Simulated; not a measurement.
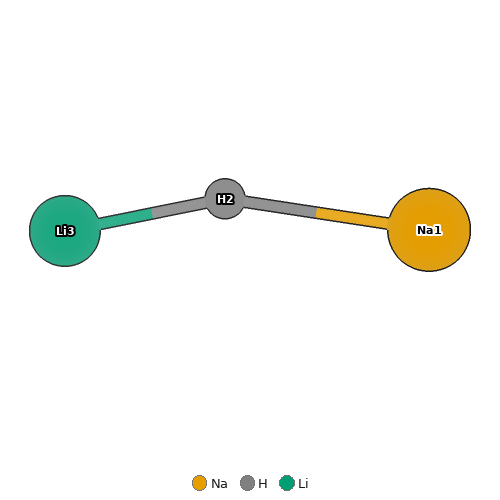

The system is Na + HLi, spin multiplicity 2; the picture shows the reference structure. 
- Coordinates scanned: (1) distance Na1–H2; (2) distance H2–Li3.
- Nothing is relaxed (the angle Na1–H2–Li3 is fixed at 160 degrees).
- The grid has 13 × 13 points.
- All energies are given in kJ/mol relative to the lowest grid point.
- The D4 coefficients can switch as the alkali atoms part, which puts small steps into the map.
- These are results of UKS PBE0-D4/aug-cc-pVTZ, not measurements.

Its coordinates:

```tsv
atom	x (Å)	y (Å)	z (Å)
Na	-2.0890	0.0000	0.0000
H	0.0000	0.0000	0.0000
Li	1.5561	0.5664	0.0000
```

Range: distance Na1–H2 from 1.576 to 3.176 Å; distance H2–Li3 from 1.272 to 2.872 Å.

Predict the map.

Answer. The lowest grid point is at distance Na1–H2 = 2.089 Å, distance H2–Li3 = 1.656 Å. The highest grid point, distance Na1–H2 = 3.176 Å, distance H2–Li3 = 2.872 Å, lies 126 kJ/mol above the lowest.

| distance H2–Li3 ↓, distance Na1–H2 → | 1.576 | 1.639 | 1.732 | 1.840 | 1.960 | 2.089 | 2.226 | 2.370 | 2.520 | 2.677 | 2.838 | 3.005 | 3.176 |
| --- | --- | --- | --- | --- | --- | --- | --- | --- | --- | --- | --- | --- | --- |
| 2.872 | 94 | 81 | 68 | 61 | 60 | 64 | 68 | 67 | 76 | 88 | 101 | 114 | 126 |
| 2.701 | 87 | 73 | 60 | 53 | 52 | 55 | 57 | 55 | 63 | 74 | 86 | 98 | 110 |
| 2.534 | 79 | 65 | 52 | 44 | 42 | 44 | 46 | 42 | 48 | 59 | 70 | 81 | 92 |
| 2.373 | 71 | 56 | 42 | 34 | 31 | 33 | 34 | 28 | 34 | 43 | 54 | 64 | 74 |
| 2.216 | 63 | 48 | 33 | 24 | 21 | 22 | 23 | 18 | 20 | 29 | 38 | 48 | 57 |
| 2.066 | 61 | 46 | 30 | 18 | 13 | 13 | 14 | 13 | 15 | 21 | 29 | 37 | 45 |
| 1.922 | 54 | 39 | 23 | 13 | 8 | 8 | 10 | 11 | 16 | 23 | 30 | 36 | 42 |
| 1.785 | 49 | 34 | 18 | 7 | 2 | 2 | 4 | 5 | 9 | 16 | 22 | 27 | 32 |
| 1.656 | 49 | 33 | 17 | 6 | 1 | 0 | 2 | 2 | 5 | 11 | 16 | 20 | 25 |
| 1.536 | 56 | 40 | 23 | 12 | 6 | 5 | 6 | 7 | 8 | 12 | 17 | 21 | 25 |
| 1.428 | 69 | 53 | 37 | 25 | 19 | 17 | 19 | 20 | 19 | 22 | 26 | 30 | 34 |
| 1.335 | 88 | 72 | 56 | 46 | 40 | 38 | 39 | 41 | 38 | 40 | 44 | 48 | 52 |
| 1.272 | 108 | 92 | 76 | 65 | 60 | 59 | 60 | 61 | 58 | 60 | 63 | 68 | 72 |

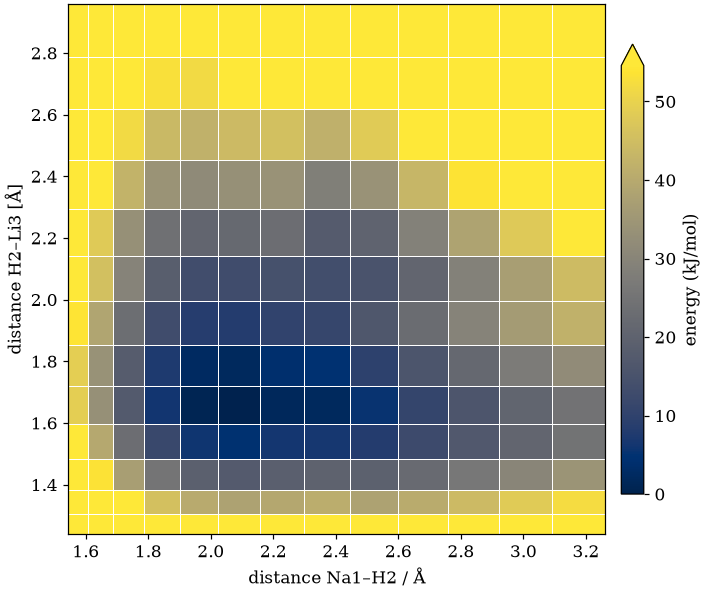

In the figure: one coloured cell a grid point, one colour for all values above the top of the scale.

The whole map (169 points run) took 64 min on 1 thread of Arm Neoverse N1 (shared host).
